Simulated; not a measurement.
Run report: Si3N2H10OF, geometry relaxation (part 3 of 3)

Continued. System: Si3N2H10OF, multiplicity 2. Method: UKS PBE0-D4/def2-TZVP. The geometry is a transition state displaced along its imaginary mode. The reaction was set up to form Si1–F8 and N2–H7 and to break Si1–N2 and H7–F8 (atoms counted from 1 in the order of the input); sticks are drawn by distance alone.

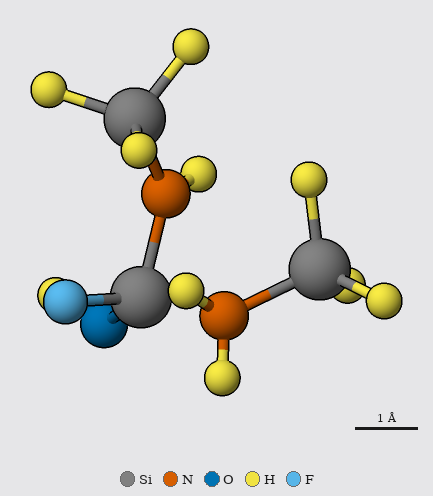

The geometry at step 30 of the log (ball-and-stick view, seen at a tilt).

## Trajectory as extended XYZ, continued
```
17
Properties=species:S:1:pos:R:3:forces:R:3 step=22 energy=-31529.57775
Si   -1.0203   -1.2992    0.1013    0.0430   0.0159   0.0079
N     0.9109   -0.6680   -1.6318    0.1903  -0.4391  -0.0273
Si    0.8580    1.0244   -2.0083   -0.0856   0.2164   0.0475
N    -0.9578    0.2831    0.7851   -0.0446   0.0050   0.0195
Si    0.1386    0.8668    1.9917    0.0526   0.0526   0.0074
O    -2.3395   -2.1531    0.6032    0.0152  -0.0108   0.1226
H     1.7201   -1.0102   -1.1185   -0.2428   0.1000  -0.1389
F     0.2618   -2.0050    0.7927   -0.0278  -0.0288   0.0047
H     0.6827   -1.3253   -2.3730    0.0699   0.1934   0.1991
H     1.4080    1.7592   -0.8366   -0.0475  -0.0496  -0.1104
H    -0.5605    1.4065   -2.2631    0.1172  -0.0287   0.0157
H     1.6521    1.3855   -3.2178   -0.0074   0.0075   0.0099
H    -1.7442    0.8820    0.5765    0.0223  -0.0129   0.0197
H    -0.0819    2.3355    2.1292    0.0136  -0.0767  -0.0130
H    -0.0752    0.2362    3.3268    0.0140   0.0179  -0.0451
H     1.5517    0.6155    1.5934   -0.0832   0.0056   0.0184
H    -2.4044   -2.3337    1.5493    0.0008   0.0323  -0.1377
17
Properties=species:S:1:pos:R:3:forces:R:3 step=23 energy=-31529.58638
Si   -1.0301   -1.3039    0.0877    0.0850  -0.0327   0.0358
N     0.9657   -0.6454   -1.5613    0.1984  -0.2003  -0.0514
Si    0.8067    1.0332   -2.0084   -0.0862   0.0201   0.1010
N    -0.9563    0.2593    0.8115   -0.0816   0.0464  -0.0045
Si    0.1914    0.8388    1.9685    0.0635   0.0311   0.0094
O    -2.3875   -2.1280    0.5307   -0.0458  -0.0136   0.2086
H     1.7707   -0.9090   -0.9962   -0.2629   0.0946  -0.1816
F     0.2119   -2.0560    0.8039   -0.0284  -0.0104  -0.0279
H     0.8209   -1.3435   -2.2865    0.0515   0.2177   0.2116
H     1.2939    1.8503   -0.8616   -0.0613  -0.0833  -0.1177
H    -0.6305    1.3153   -2.2984    0.1470  -0.0391   0.0462
H     1.5897    1.4020   -3.2217    0.0073  -0.0132   0.0027
H    -1.7390    0.8696    0.6225    0.0209  -0.0259   0.0142
H     0.0258    2.3156    2.0758    0.0053  -0.0510  -0.0071
H     0.0024    0.2477    3.3235    0.0080   0.0111  -0.0211
H     1.5802    0.5291    1.5321   -0.0518   0.0103   0.0097
H    -2.5159   -2.2749    1.4780    0.0311   0.0382  -0.2277
17
Properties=species:S:1:pos:R:3:forces:R:3 step=24 energy=-31529.59118
Si   -1.0326   -1.3004    0.0759    0.0610  -0.0590   0.0467
N     0.9862   -0.6295   -1.5186    0.2367  -0.2583  -0.0343
Si    0.7772    1.0305   -2.0059   -0.0949   0.0478   0.1053
N    -0.9549    0.2516    0.8258   -0.0294   0.0373   0.0274
Si    0.2247    0.8274    1.9548    0.0015   0.0121  -0.0223
O    -2.4125   -2.1085    0.4814   -0.0331   0.0121   0.1998
H     1.7815   -0.8478   -0.9208   -0.2620   0.0750  -0.2013
F     0.1850   -2.0835    0.8026   -0.0417   0.0201  -0.0408
H     0.8972   -1.3467   -2.2350    0.0312   0.2326   0.2343
H     1.2213    1.8881   -0.8721   -0.0423  -0.0744  -0.1102
H    -0.6668    1.2558   -2.3081    0.1421  -0.0187   0.0211
H     1.5646    1.3926   -3.2179   -0.0068  -0.0033  -0.0012
H    -1.7376    0.8664    0.6519    0.0187  -0.0311   0.0118
H     0.0803    2.3060    2.0543    0.0047  -0.0340  -0.0070
H     0.0580    0.2510    3.3185    0.0129   0.0034  -0.0233
H     1.5989    0.4983    1.4884   -0.0395   0.0038   0.0107
H    -2.5704   -2.2513    1.4248    0.0409   0.0345  -0.2165
17
Properties=species:S:1:pos:R:3:forces:R:3 step=25 energy=-31529.59584
Si   -1.0456   -1.2946    0.0624    0.0705  -0.0851   0.0943
N     1.0101   -0.6121   -1.4654    0.1902  -0.1907  -0.0537
Si    0.7583    1.0295   -1.9968   -0.0544  -0.0033   0.0383
N    -0.9633    0.2456    0.8379   -0.0055   0.0315   0.0316
Si    0.2497    0.8171    1.9339   -0.0148  -0.0268  -0.0310
O    -2.4415   -2.0899    0.4460    0.0445   0.0687  -0.0079
H     1.8029   -0.7893   -0.8530   -0.2290   0.0482  -0.1636
F     0.1573   -2.1044    0.7864   -0.0846   0.0289  -0.0391
H     0.9555   -1.3484   -2.1646    0.0192   0.2209   0.1976
H     1.1737    1.9304   -0.8893   -0.0309  -0.0608  -0.0687
H    -0.6849    1.2097   -2.3173    0.0853  -0.0129   0.0307
H     1.5400    1.3755   -3.2170    0.0076   0.0029   0.0029
H    -1.7514    0.8597    0.6886    0.0151  -0.0336   0.0104
H     0.1209    2.2959    2.0335    0.0013  -0.0155   0.0003
H     0.1211    0.2409    3.3017    0.0024   0.0121  -0.0219
H     1.6072    0.4746    1.4307   -0.0291   0.0096   0.0070
H    -2.6098   -2.2401    1.3823    0.0122   0.0058  -0.0273
17
Properties=species:S:1:pos:R:3:forces:R:3 step=26 energy=-31529.59922
Si   -1.0351   -1.2928    0.0630   -0.0488  -0.1235   0.0502
N     1.0163   -0.5934   -1.4345    0.1407  -0.1437  -0.0018
Si    0.7379    1.0266   -2.0130   -0.0044   0.0174   0.0303
N    -0.9568    0.2376    0.8589    0.0182   0.0232   0.0374
Si    0.2748    0.8068    1.9331   -0.0300  -0.0240  -0.0179
O    -2.4596   -2.0615    0.3996    0.1081   0.1030  -0.1453
H     1.7886   -0.7314   -0.7916   -0.1021   0.0258  -0.0942
F     0.1314   -2.1349    0.8102   -0.0541   0.0790  -0.0738
H     1.0107   -1.3443   -2.1156   -0.0108   0.1192   0.1079
H     1.1152    1.9604   -0.9234   -0.0077  -0.0249  -0.0255
H    -0.7004    1.1696   -2.3523    0.0105  -0.0052   0.0008
H     1.5338    1.3576   -3.2285   -0.0053  -0.0057   0.0060
H    -1.7521    0.8466    0.7282    0.0184  -0.0392   0.0062
H     0.1497    2.2842    2.0393    0.0015   0.0071   0.0045
H     0.1767    0.2266    3.3016    0.0040   0.0113  -0.0248
H     1.6211    0.4671    1.3992   -0.0135   0.0034   0.0075
H    -2.6522   -2.2246    1.3259   -0.0246  -0.0232   0.1325
17
Properties=species:S:1:pos:R:3:forces:R:3 step=27 energy=-31529.60126
Si   -1.0451   -1.2781    0.0520    0.0002  -0.1161   0.0630
N     1.0346   -0.5949   -1.4232    0.0191   0.0247  -0.0113
Si    0.7320    1.0170   -2.0124    0.0209  -0.0066   0.0238
N    -0.9622    0.2426    0.8654    0.0219   0.0027   0.0043
Si    0.2790    0.8046    1.9297   -0.0089   0.0073   0.0023
O    -2.4701   -2.0428    0.3895    0.0657   0.0663  -0.0763
H     1.8044   -0.7162   -0.7789   -0.0100   0.0051   0.0029
F     0.1238   -2.1303    0.7823   -0.0683   0.0470  -0.0436
H     1.0412   -1.3480   -2.0964   -0.0207  -0.0010   0.0047
H     1.0963    1.9602   -0.9285   -0.0002  -0.0022  -0.0065
H    -0.7078    1.1382   -2.3498   -0.0024  -0.0026  -0.0116
H     1.5257    1.3510   -3.2283   -0.0114  -0.0015  -0.0005
H    -1.7649    0.8455    0.7570    0.0037  -0.0212  -0.0019
H     0.1554    2.2812    2.0485    0.0022   0.0086   0.0008
H     0.1944    0.2179    3.2952    0.0030  -0.0008  -0.0089
H     1.6200    0.4690    1.3815   -0.0089   0.0000   0.0048
H    -2.6566   -2.2168    1.3166   -0.0061  -0.0099   0.0540
17
Properties=species:S:1:pos:R:3:forces:R:3 step=28 energy=-31529.60194
Si   -1.0457   -1.2844    0.0503    0.0290  -0.0642   0.0594
N     1.0382   -0.5842   -1.4088   -0.0176   0.0451  -0.0200
Si    0.7322    1.0216   -2.0132    0.0028  -0.0374   0.0056
N    -0.9587    0.2365    0.8630    0.0072   0.0089   0.0073
Si    0.2829    0.8007    1.9248   -0.0064   0.0087   0.0020
O    -2.4761   -2.0373    0.3851    0.0231   0.0307  -0.0035
H     1.8094   -0.6994   -0.7665    0.0175  -0.0035   0.0244
F     0.1167   -2.1420    0.7826   -0.0492   0.0299  -0.0407
H     1.0375   -1.3452   -2.0720   -0.0037  -0.0198  -0.0248
H     1.0945    1.9756   -0.9389    0.0006   0.0031   0.0005
H    -0.7074    1.1338   -2.3550   -0.0051   0.0011   0.0009
H     1.5210    1.3448   -3.2349    0.0026   0.0032   0.0035
H    -1.7649    0.8353    0.7608   -0.0073  -0.0110   0.0000
H     0.1590    2.2774    2.0459   -0.0007   0.0010  -0.0014
H     0.2036    0.2118    3.2891   -0.0007  -0.0010   0.0034
H     1.6227    0.4664    1.3746    0.0010   0.0015  -0.0010
H    -2.6648   -2.2114    1.3131    0.0066   0.0038  -0.0157
17
Properties=species:S:1:pos:R:3:forces:R:3 step=29 energy=-31529.60236
Si   -1.0424   -1.2822    0.0502    0.0201  -0.0368   0.0261
N     1.0410   -0.5857   -1.4103   -0.0147   0.0396  -0.0056
Si    0.7304    1.0185   -2.0150    0.0001  -0.0247  -0.0061
N    -0.9565    0.2364    0.8677    0.0121   0.0039   0.0050
Si    0.2839    0.8030    1.9291   -0.0004   0.0109  -0.0007
O    -2.4764   -2.0294    0.3770   -0.0039   0.0087   0.0272
H     1.8115   -0.6990   -0.7667    0.0165  -0.0055   0.0162
F     0.1149   -2.1452    0.7816   -0.0260   0.0184  -0.0260
H     1.0399   -1.3479   -2.0722   -0.0017  -0.0153  -0.0166
H     1.0898    1.9749   -0.9420   -0.0005   0.0014   0.0040
H    -0.7092    1.1262   -2.3589   -0.0032   0.0006   0.0052
H     1.5186    1.3439   -3.2364    0.0050   0.0020   0.0012
H    -1.7668    0.8306    0.7711   -0.0093  -0.0071  -0.0024
H     0.1575    2.2795    2.0514   -0.0019  -0.0024   0.0010
H     0.2085    0.2114    3.2923   -0.0025   0.0014   0.0069
H     1.6238    0.4724    1.3769    0.0038  -0.0006  -0.0037
H    -2.6682   -2.2073    1.3041    0.0064   0.0054  -0.0316
17
Properties=species:S:1:pos:R:3:forces:R:3 step=30 energy=-31529.60266
Si   -1.0410   -1.2816    0.0490    0.0080   0.0064  -0.0048
N     1.0464   -0.5847   -1.4077   -0.0040   0.0137   0.0012
Si    0.7284    1.0157   -2.0167   -0.0013  -0.0082   0.0011
N    -0.9539    0.2340    0.8726    0.0084  -0.0024   0.0012
Si    0.2878    0.8049    1.9298   -0.0045   0.0141   0.0012
O    -2.4811   -2.0189    0.3678   -0.0199  -0.0084   0.0323
H     1.8165   -0.6939   -0.7622    0.0023  -0.0056  -0.0038
F     0.1096   -2.1537    0.7764    0.0016  -0.0011  -0.0051
H     1.0451   -1.3503   -2.0664    0.0039   0.0001   0.0016
H     1.0817    1.9761   -0.9451    0.0012   0.0013   0.0038
H    -0.7121    1.1158   -2.3598    0.0027  -0.0004  -0.0016
H     1.5177    1.3432   -3.2368   -0.0007   0.0006  -0.0020
H    -1.7708    0.8211    0.7863   -0.0020  -0.0070  -0.0022
H     0.1566    2.2809    2.0537    0.0007  -0.0020  -0.0020
H     0.2184    0.2145    3.2940    0.0011  -0.0017   0.0034
H     1.6266    0.4787    1.3719    0.0011  -0.0024   0.0003
H    -2.6756   -2.2016    1.2932    0.0013   0.0029  -0.0246
17
Properties=species:S:1:pos:R:3:forces:R:3 step=31 energy=-31529.60275
Si   -1.0420   -1.2824    0.0490    0.0003   0.0171  -0.0091
N     1.0491   -0.5839   -1.4070    0.0012   0.0026   0.0035
Si    0.7287    1.0154   -2.0165   -0.0021  -0.0029  -0.0016
N    -0.9535    0.2320    0.8750    0.0048  -0.0034   0.0004
Si    0.2889    0.8065    1.9294    0.0003   0.0056  -0.0007
O    -2.4847   -2.0153    0.3664   -0.0125  -0.0076   0.0178
H     1.8196   -0.6923   -0.7615   -0.0037  -0.0041  -0.0088
F     0.1070   -2.1587    0.7726    0.0074  -0.0070   0.0019
H     1.0480   -1.3500   -2.0653    0.0036   0.0049   0.0066
H     1.0794    1.9767   -0.9446    0.0002   0.0004   0.0010
H    -0.7116    1.1125   -2.3613    0.0021   0.0004   0.0004
H     1.5177    1.3445   -3.2364    0.0011   0.0013  -0.0007
H    -1.7738    0.8153    0.7935    0.0012  -0.0062  -0.0017
H     0.1567    2.2826    2.0506    0.0004  -0.0019  -0.0005
H     0.2230    0.2177    3.2947   -0.0015   0.0019   0.0017
H     1.6270    0.4797    1.3702   -0.0007  -0.0009  -0.0001
H    -2.6794   -2.2002    1.2911   -0.0021   0.0001  -0.0101
17
Properties=species:S:1:pos:R:3:forces:R:3 step=32 energy=-31529.60285
Si   -1.0441   -1.2850    0.0497   -0.0081   0.0172  -0.0050
N     1.0510   -0.5823   -1.4071    0.0037  -0.0070   0.0019
Si    0.7301    1.0165   -2.0164    0.0000   0.0057   0.0007
N    -0.9531    0.2282    0.8776    0.0011  -0.0054  -0.0007
Si    0.2900    0.8080    1.9282   -0.0011   0.0013  -0.0006
O    -2.4892   -2.0137    0.3680    0.0047  -0.0008  -0.0056
H     1.8223   -0.6915   -0.7628   -0.0048  -0.0005  -0.0068
F     0.1044   -2.1660    0.7678    0.0068  -0.0071   0.0045
H     1.0495   -1.3484   -2.0655    0.0009   0.0042   0.0052
H     1.0783    1.9777   -0.9433   -0.0011  -0.0012  -0.0003
H    -0.7097    1.1126   -2.3632    0.0012  -0.0002  -0.0002
H     1.5208    1.3483   -3.2347    0.0002  -0.0003  -0.0004
H    -1.7769    0.8073    0.8008    0.0029  -0.0032   0.0004
H     0.1580    2.2845    2.0430    0.0012   0.0003  -0.0014
H     0.2248    0.2265    3.2970    0.0001   0.0012  -0.0023
H     1.6274    0.4779    1.3689   -0.0031  -0.0014   0.0022
H    -2.6833   -2.2005    1.2920   -0.0047  -0.0028   0.0085
17
Properties=species:S:1:pos:R:3:forces:R:3 step=33 energy=-31529.60290
Si   -1.0455   -1.2863    0.0504   -0.0065   0.0043   0.0005
N     1.0509   -0.5819   -1.4086    0.0030  -0.0057   0.0013
Si    0.7319    1.0182   -2.0155   -0.0015   0.0032   0.0007
N    -0.9538    0.2260    0.8795   -0.0009  -0.0017  -0.0003
Si    0.2897    0.8099    1.9274    0.0029  -0.0070  -0.0007
O    -2.4905   -2.0152    0.3704    0.0128   0.0040  -0.0135
H     1.8233   -0.6934   -0.7663   -0.0022   0.0011  -0.0011
F     0.1046   -2.1689    0.7645   -0.0003  -0.0025   0.0025
H     1.0473   -1.3469   -2.0680   -0.0018   0.0012   0.0008
H     1.0783    1.9771   -0.9398    0.0007  -0.0010  -0.0023
H    -0.7074    1.1152   -2.3639    0.0000   0.0004  -0.0013
H     1.5242    1.3515   -3.2324    0.0001   0.0017   0.0016
H    -1.7793    0.8028    0.8045    0.0012  -0.0004   0.0011
H     0.1607    2.2872    2.0341    0.0011   0.0002  -0.0004
H     0.2232    0.2352    3.2991   -0.0021   0.0041  -0.0014
H     1.6263    0.4728    1.3706   -0.0030   0.0011   0.0002
H    -2.6837   -2.2032    1.2942   -0.0035  -0.0028   0.0123
17
Properties=species:S:1:pos:R:3:forces:R:3 step=34 energy=-31529.60295
Si   -1.0463   -1.2890    0.0518   -0.0042  -0.0124   0.0048
N     1.0490   -0.5812   -1.4108    0.0006  -0.0031  -0.0002
Si    0.7339    1.0211   -2.0138    0.0035   0.0022  -0.0043
N    -0.9545    0.2221    0.8822   -0.0035   0.0029   0.0009
Si    0.2896    0.8115    1.9262    0.0025  -0.0012  -0.0006
O    -2.4907   -2.0188    0.3731    0.0157   0.0072  -0.0150
H     1.8230   -0.6970   -0.7713    0.0014   0.0028   0.0041
F     0.1053   -2.1732    0.7617   -0.0059   0.0045  -0.0016
H     1.0413   -1.3448   -2.0716   -0.0037  -0.0014  -0.0041
H     1.0797    1.9765   -0.9347   -0.0031  -0.0018  -0.0008
H    -0.7040    1.1206   -2.3671   -0.0019   0.0004   0.0035
H     1.5294    1.3584   -3.2276    0.0014  -0.0004   0.0020
H    -1.7821    0.7962    0.8092   -0.0002   0.0023   0.0028
H     0.1669    2.2903    2.0189    0.0004  -0.0003  -0.0003
H     0.2182    0.2516    3.3039    0.0004   0.0015  -0.0040
H     1.6250    0.4639    1.3732   -0.0030  -0.0017   0.0026
H    -2.6835   -2.2081    1.2968   -0.0004  -0.0015   0.0101
17
Properties=species:S:1:pos:R:3:forces:R:3 step=35 energy=-31529.60299
Si   -1.0462   -1.2902    0.0524    0.0007  -0.0191   0.0069
N     1.0467   -0.5814   -1.4131   -0.0008   0.0012  -0.0030
Si    0.7356    1.0232   -2.0124    0.0012   0.0019   0.0051
N    -0.9560    0.2201    0.8840   -0.0036   0.0063   0.0007
Si    0.2892    0.8135    1.9243    0.0026  -0.0020   0.0041
O    -2.4889   -2.0228    0.3746    0.0089   0.0061  -0.0075
H     1.8219   -0.7011   -0.7759    0.0028   0.0020   0.0048
F     0.1073   -2.1741    0.7599   -0.0075   0.0064  -0.0038
H     1.0346   -1.3436   -2.0755   -0.0027  -0.0027  -0.0047
H     1.0788    1.9743   -0.9288    0.0008  -0.0005  -0.0004
H    -0.7018    1.1257   -2.3667   -0.0001  -0.0010  -0.0029
H     1.5353    1.3645   -3.2223   -0.0023  -0.0017   0.0011
H    -1.7853    0.7920    0.8130   -0.0011   0.0029   0.0024
H     0.1739    2.2939    2.0045    0.0017  -0.0037  -0.0013
H     0.2131    0.2665    3.3070   -0.0004   0.0021  -0.0038
H     1.6231    0.4528    1.3766   -0.0032   0.0014   0.0004
H    -2.6811   -2.2132    1.2983    0.0030   0.0005   0.0019
17
Properties=species:S:1:pos:R:3:forces:R:3 step=36 energy=-31529.60302
Si   -1.0455   -1.2904    0.0526    0.0033  -0.0129   0.0025
N     1.0452   -0.5820   -1.4147   -0.0003   0.0039   0.0022
Si    0.7360    1.0247   -2.0095   -0.0016  -0.0050  -0.0034
N    -0.9573    0.2196    0.8850   -0.0018   0.0050  -0.0004
Si    0.2889    0.8146    1.9231    0.0033   0.0015   0.0027
O    -2.4867   -2.0254    0.3743   -0.0013   0.0018   0.0022
H     1.8211   -0.7047   -0.7789    0.0012  -0.0006   0.0017
F     0.1091   -2.1731    0.7596   -0.0042   0.0037  -0.0019
H     1.0299   -1.3427   -2.0789   -0.0008  -0.0003  -0.0017
H     1.0780    1.9726   -0.9229    0.0011   0.0000  -0.0014
H    -0.7005    1.1278   -2.3671   -0.0005   0.0010   0.0007
H     1.5373    1.3677   -3.2179    0.0005   0.0021   0.0022
H    -1.7877    0.7903    0.8156   -0.0009   0.0008   0.0007
H     0.1805    2.2961    1.9941    0.0006  -0.0049   0.0004
H     0.2088    0.2766    3.3091    0.0003   0.0022  -0.0031
H     1.6214    0.4450    1.3783   -0.0024   0.0004   0.0011
H    -2.6785   -2.2167    1.2981    0.0038   0.0013  -0.0045
17
Properties=species:S:1:pos:R:3:forces:R:3 step=37 energy=-31529.60303
Si   -1.0449   -1.2913    0.0526    0.0031  -0.0015   0.0005
N     1.0448   -0.5815   -1.4141   -0.0005  -0.0004   0.0005
Si    0.7355    1.0250   -2.0092    0.0014  -0.0006  -0.0001
N    -0.9573    0.2195    0.8843   -0.0015   0.0029   0.0000
Si    0.2890    0.8144    1.9223    0.0026   0.0002   0.0008
O    -2.4862   -2.0259    0.3740   -0.0046  -0.0005   0.0028
H     1.8208   -0.7042   -0.7783   -0.0003  -0.0005  -0.0009
F     0.1091   -2.1733    0.7609   -0.0001   0.0010  -0.0011
H     1.0288   -1.3423   -2.0781    0.0011   0.0009   0.0003
H     1.0781    1.9730   -0.9228   -0.0009   0.0001   0.0007
H    -0.7011    1.1284   -2.3669    0.0005   0.0000   0.0005
H     1.5375    1.3688   -3.2168   -0.0007  -0.0004  -0.0008
H    -1.7880    0.7898    0.8153   -0.0002  -0.0009   0.0002
H     0.1829    2.2961    1.9914   -0.0003  -0.0025   0.0002
H     0.2079    0.2784    3.3089   -0.0009   0.0011  -0.0006
H     1.6211    0.4420    1.3787   -0.0008   0.0005  -0.0002
H    -2.6779   -2.2171    1.2978    0.0021   0.0006  -0.0028
```

The run was set up as follows.

## Input
```yaml
crystal:
  periodic: [false, false, false]
  atoms:
    - {symbol: Si, position_ang: [-1.162361, -0.719034, -0.184816]}
    - {symbol: N, position_ang: [0.335481, -0.792041, -1.423618]}
    - {symbol: Si, position_ang: [0.892202, 0.820006, -2.022404]}
    - {symbol: N, position_ang: [-1.046683, 0.709569, 0.736761]}
    - {symbol: Si, position_ang: [0.044604, 0.803761, 2.102817]}
    - {symbol: O, position_ang: [-1.712654, -2.234921, 0.157218]}
    - {symbol: H, position_ang: [0.929992, -1.146456, -0.724406]}
    - {symbol: F, position_ang: [0.345028, -1.215569, 0.974626]}
    - {symbol: H, position_ang: [0.188113, -1.495586, -2.151756]}
    - {symbol: H, position_ang: [1.628910, 1.443701, -0.910957]}
    - {symbol: H, position_ang: [-0.304538, 1.579808, -2.436384]}
    - {symbol: H, position_ang: [1.767755, 0.524507, -3.178728]}
    - {symbol: H, position_ang: [-1.763379, 1.415120, 0.624251]}
    - {symbol: H, position_ang: [-0.360551, 2.126786, 2.697844]}
    - {symbol: H, position_ang: [-0.145455, -0.188925, 3.185201]}
    - {symbol: H, position_ang: [1.467855, 0.974102, 1.715189]}
    - {symbol: H, position_ang: [-1.104119, -2.604728, 0.839162]}
basis:
  gaussian: {orbitals: def2-TZVP}
magnetization: {spin_polarized: true, initial_magnetization: 1}
hamiltonian: {xc: pbe0, dispersion: d4}
relax: {f_tol: 0.005, max_steps: 200}
```

Run as:
```bash
dft run in.yaml --threads 4 --pin off --events-out ev --progress --plain --max-ram 66560MiB --backend cuda --devices 0, --max-vram 37GiB
```

## Results in brief

| quantity | value |
| --- | --- |
| outcome | converged |
| total energy | −31529.6031 eV |
| mean-field energy | −31529.1630 eV |
| dispersion energy | −0.4400 eV |
| ⟨S²⟩ | 0.752 |
| SCF solution under orbital rotations | stable |
| largest force (length of the vector) at the end | 0.005 eV/Å |
| dipole moment | 1.23 D |
| hardware | 4 CPU threads and a GPU, shared host |
| wall time | 2.3 min (CPU time 3.3 min) |
| peak memory | 1 GiB |

Hardware: one NVIDIA H100 GPU, with 4 threads of AMD EPYC 7R13. The machine and GPU were shared with other jobs. The program was a development build.
